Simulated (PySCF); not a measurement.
# doublet C2H4O+: levels of theory compared

Aim: a comparison of 6 runs (U-r2SCAN/def2-SVPD, UBHLYP/def2-SVPD, UM06-2X/def2-SVPD, UM06-L/def2-SVPD, UPBE0/def2-SVPD, UTPSS/def2-SVPD) of doublet C2H4O+. 

Program for the calculation: PySCF 2.14.0.

3 further runs of the same task are left out: 3 set aside as unsound or not needed. Runs told in other sessions of the task aren't counted.

## Step 1: Starting point

C2H4O+ has 7 atoms, charge +1, and is taken as a doublet. SMILES of the parent species: `CC=O`. Geometry: relaxed at GFN2-xTB. That shape belongs to the parent species and isn't relaxed for this state.

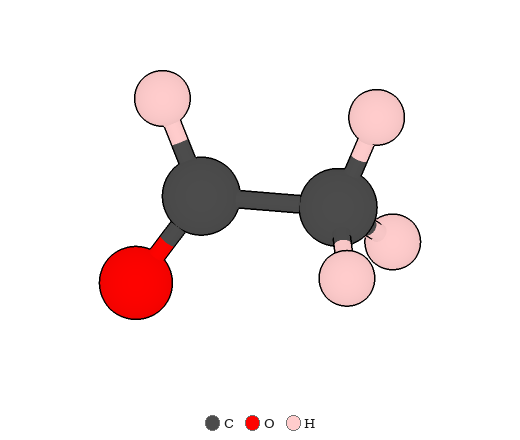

The structure, seen from a chosen angle (carbon dark grey, oxygen red, hydrogen pink).

## Step 2: A single-point energy at U-r2SCAN/def2-SVPD (run 1)

input.py reads:

```python
from pyscf import gto, dft

mol = gto.M(
    atom='''
C       -0.508020       0.328100      -0.228290
C        0.673160      -0.419700       0.312500
O        1.208210      -1.341800      -0.233890
H       -1.346990      -0.359890      -0.325590
H       -0.276690       0.690390      -1.228750
H       -0.789060       1.158230       0.410870
H        1.039390      -0.055330       1.293150
''',
    max_memory=1860,
    basis='def2-svpd',
    spin=1,
    verbose=3,
    charge=1,
)

mf = dft.UKS(mol, xc='r2scan')
mf.conv_tol = 1e-10
mf.grids.level = 5
mf.kernel()
if not mf.converged:
    mf = mf.newton().run(mf.mo_coeff, mf.mo_occ)

etot = mf.e_tot
print('E(%s) = %.9f' % ('R2SCAN', etot))
```

Launch:

```bash
$ OMP_NUM_THREADS=1 python input.py
```

Log:

```text
<dir> SyntaxWarning: invalid escape sequence '\W'
  S = {(paw_set(r)[0], bool(re.search(r"spin_orbit\W+true|paw_fr", str((r.get("files") or {}).get("input") or "")) or re.search("(?i)spin.orbit\W+(value\W+)?(true|yes)|value\W+spin-orbit", json.dumps(r.get("inputs"), default=str)))) for r in records}

converged SCF energy = -153.262258327593  <S^2> = 0.75894928  2S+1 = 2.0089293
E(R2SCAN) = -153.262258328
```

Run time: 77 s. Hardware: 1 thread of Arm Neoverse V1, shared host; peak memory 0.54 GiB.

## Step 3: The energy at UBHLYP/def2-SVPD (run 2)

job.py reads:

```python
from pyscf import gto, dft

mol = gto.M(
    atom='''
C     -0.508020     0.328100    -0.228290
C      0.673160    -0.419700     0.312500
O      1.208210    -1.341800    -0.233890
H     -1.346990    -0.359890    -0.325590
H     -0.276690     0.690390    -1.228750
H     -0.789060     1.158230     0.410870
H      1.039390    -0.055330     1.293150
''',
    max_memory=1860,
    basis='def2-svpd',
    charge=1,
    spin=1,
    verbose=4,
)

mf = dft.UKS(mol)
mf.xc = 'bhandhlyp'
mf.conv_tol = 1e-10
mf.grids.level = 5
mf.kernel()
if not mf.converged:
    mf = mf.newton().run(mf.mo_coeff, mf.mo_occ)

e_final = mf.e_tot
print('E = %.10f Eh' % e_final)
```

Launch:

```bash
$ OMP_NUM_THREADS=1 python job.py
```

Log:

```text
<dir> SyntaxWarning: invalid escape sequence '\W'
  S = {(paw_set(r)[0], bool(re.search(r"spin_orbit\W+true|paw_fr", str((r.get("files") or {}).get("input") or "")) or re.search("(?i)spin.orbit\W+(value\W+)?(true|yes)|value\W+spin-orbit", json.dumps(r.get("inputs"), default=str)))) for r in records}

PySCF version 2.14.0

[... 117 lines left out ...]
converged SCF energy = -153.260452255972  <S^2> = 0.76252396  2S+1 = 2.012485
E = -153.2604522560 Eh
```

Run time: 36 s. Hardware: 1 thread of Arm Neoverse V1, shared host; peak memory 0.49 GiB.

## Step 4: A single-point energy at UM06-2X/def2-SVPD (run 3)

start.xyz reads:

```xyz
7
C2H4O
C     -0.508020     0.328100    -0.228290
C      0.673160    -0.419700     0.312500
O      1.208210    -1.341800    -0.233890
H     -1.346990    -0.359890    -0.325590
H     -0.276690     0.690390    -1.228750
H     -0.789060     1.158230     0.410870
H      1.039390    -0.055330     1.293150
```

calc.py reads:

```python
from pyscf import gto, dft

mol = gto.M(
    atom='start.xyz',
    spin=1,
    max_memory=1860,
    basis='def2-svpd',
    charge=1,
    verbose=4,
)

calc0 = dft.UKS(mol)
calc0.xc = 'm06-2x'
calc0.grids.level = 5
calc0.conv_tol = 1e-10
calc0.kernel()
if not calc0.converged:
    calc0 = calc0.newton().run(calc0.mo_coeff, calc0.mo_occ)

e_final = calc0.e_tot
print('Final energy', e_final)
```

Launch:

```bash
$ OMP_NUM_THREADS=1 python calc.py
```

Log:

```text
<dir> SyntaxWarning: invalid escape sequence '\W'
  S = {(paw_set(r)[0], bool(re.search(r"spin_orbit\W+true|paw_fr", str((r.get("files") or {}).get("input") or "")) or re.search("(?i)spin.orbit\W+(value\W+)?(true|yes)|value\W+spin-orbit", json.dumps(r.get("inputs"), default=str)))) for r in records}

PySCF version 2.14.0

[... 57 lines left out ...]
WARN: HOMO -0.327078002607423 >= LUMO -0.327078002607422
[... 58 lines left out ...]
converged SCF energy = -153.265940598869  <S^2> = 0.76051747  2S+1 = 2.01049
Final energy -153.26594059886924
```

It took 83 s on 1 thread of Arm Neoverse V1, shared host; peak memory 0.53 GiB.

Runs 4 to 5 aren't shown in full; the table further down has their settings and results.

## Step 5: A single-point energy at UTPSS/def2-SVPD (run 6)

job.py reads:

```python
from pyscf import gto, dft

mol = gto.M(
    atom='''
C     -0.960019     0.620019    -0.431406
C      1.272088    -0.793118     0.590539
O      2.283186    -2.535635    -0.441988
H     -2.545442    -0.680094    -0.615276
H     -0.522868     1.304648    -2.322001
H     -1.491107     2.188737     0.776432
H      1.964162    -0.104559     2.443699
''',
    max_memory=1860,
    spin=1,
    charge=1,
    verbose=4,
    basis='def2-svpd',
    unit='bohr',
)

myscf = dft.UKS(mol)
myscf.xc = 'tpss'
myscf.grids.level = 5
myscf.conv_tol = 1e-10
myscf.kernel()
if not myscf.converged:
    myscf = myscf.newton().run(myscf.mo_coeff, myscf.mo_occ)

energy = myscf.e_tot
print('Final energy', energy)
```

Launch:

```bash
$ OMP_NUM_THREADS=1 python job.py
```

Log:

```text
<dir> SyntaxWarning: invalid escape sequence '\W'
  S = {(paw_set(r)[0], bool(re.search(r"spin_orbit\W+true|paw_fr", str((r.get("files") or {}).get("input") or "")) or re.search("(?i)spin.orbit\W+(value\W+)?(true|yes)|value\W+spin-orbit", json.dumps(r.get("inputs"), default=str)))) for r in records}

PySCF version 2.14.0

[... 57 lines left out ...]
WARN: HOMO -0.328074148007794 >= LUMO -0.328074148007793
[... 50 lines left out ...]
converged SCF energy = -153.381052206956  <S^2> = 0.7555996  2S+1 = 2.0055918
Final energy -153.38105220695593
```

Wall time 74 s (1 thread of Arm Neoverse V1, shared host); peak memory 0.54 GiB.

## Step 6: The series

```tsv
run	level	energy (Eh)	HOMO energy (eV)	LUMO energy (eV)	⟨S²⟩	wall time
1	U-r2SCAN/def2-SVPD	-153.262258	-16.44	-13.70	0.759	77 s
2	UBHLYP/def2-SVPD	-153.260452	-19.30	-11.13	0.763	36 s
3	UM06-2X/def2-SVPD	-153.265941	-19.06	-11.69	0.761	83 s
4	UM06-L/def2-SVPD	-153.330263	-16.27	-13.89	0.757	79 s
5	UPBE0/def2-SVPD	-153.172604	-17.70	-12.75	0.758	35 s
6	UTPSS/def2-SVPD	-153.381052	-16.13	-13.93	0.756	74 s
```

## Step 7: Results

| quantity | value |
| --- | --- |
| run 6: total energy | -153.38105 Eh |
| run 6: HOMO energy (highest over α and β) | -16.13 eV |
| run 6: LUMO energy (lowest over α and β) | -13.93 eV |
| run 6: ⟨S²⟩ | 0.756 |

In words: Totals of different functionals can't be ranked against each other. All runs together took 6.4 min, the longest 83 s.
